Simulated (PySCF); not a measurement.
Input

```
{"job": {"kind": "nmr", "xc": "PBE0", "basis": "pcSseg-1"}, "charge": 0, "multiplicity": 1}
C      1.660758     1.016341     0.991056
N      0.613654     0.019408     1.074927
C      0.105879    -0.543162    -0.175183
C      1.204201    -1.179988    -1.045511
C     -0.904029    -1.625391     0.217641
C     -0.607883     0.561743    -0.965287
Si    -1.835783     1.584647     0.061716
F     -3.290015     0.895394    -0.111486
H      2.603709     0.649795     0.560981
H      1.313043     1.860223     0.398264
H      1.864845     1.374212     1.999914
H      0.924876    -0.738909     1.674151
H      1.906404    -0.428830    -1.400681
H      1.754642    -1.928026    -0.476283
H      0.760420    -1.666172    -1.910843
H     -1.652906    -1.208360     0.885160
H     -1.403135    -2.019863    -0.663404
H     -0.406130    -2.448554     0.727599
H      0.139362     1.223436    -1.405438
H     -1.131878     0.099113    -1.803772
H     -1.617480     1.613543     1.494840
H     -2.012965     2.908784    -0.529996
```

Command:

```sh
OMP_NUM_THREADS=1 python probes_run.py task.json out
```

Geometry: GFN2-xTB.

Computed with PySCF 2.14.0, PBE0/pcSseg-1, SCF density, gas phase, non-relativistic.

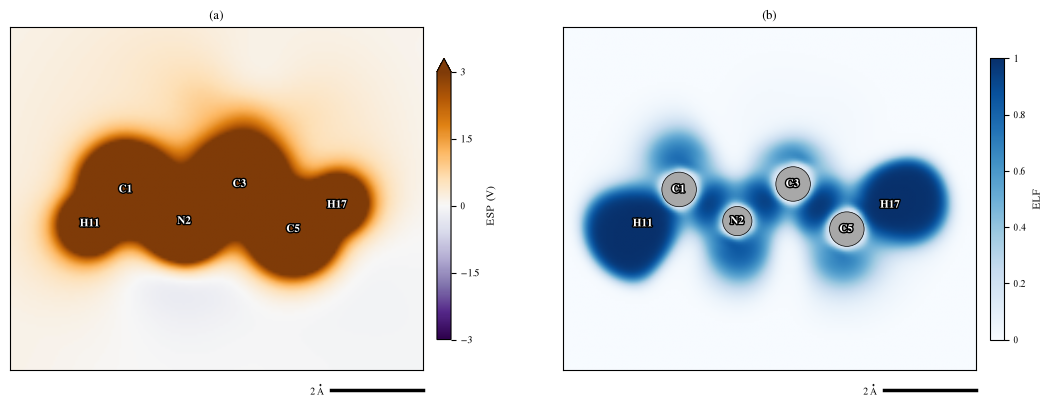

C$_{5}$H$_{14}$FNSi (SMILES CNC(C)(C)C[SiH2]F). (a) electrostatic potential; (b) ELF on the plane of atoms N2, C3 and C5. Grey discs cover the atomic cores in the ELF map.

Q: Read the bonding off the picture.

A: The plane passes through C, N and H nuclei. C–N (1.45 Å): the ELF peaks at about 0.95 between the atoms, as expected for localised, covalent bonding. C–C (1.53 Å): the ELF peaks at about 0.95 between the atoms (a shared electron pair). C–H (1.09 Å): the ELF climbs to about 1 towards the hydrogen, as it does in any bond to H; a covalent bond by its length. The potential has no marked negative region in this plane.

Run time: the PBE0/pcSseg-1 NMR shielding run behind this (22 atoms in its input) took 57 s of wall time on one thread of Arm Neoverse V1, with a peak memory of 0.97 GiB. The host was shared with other jobs.
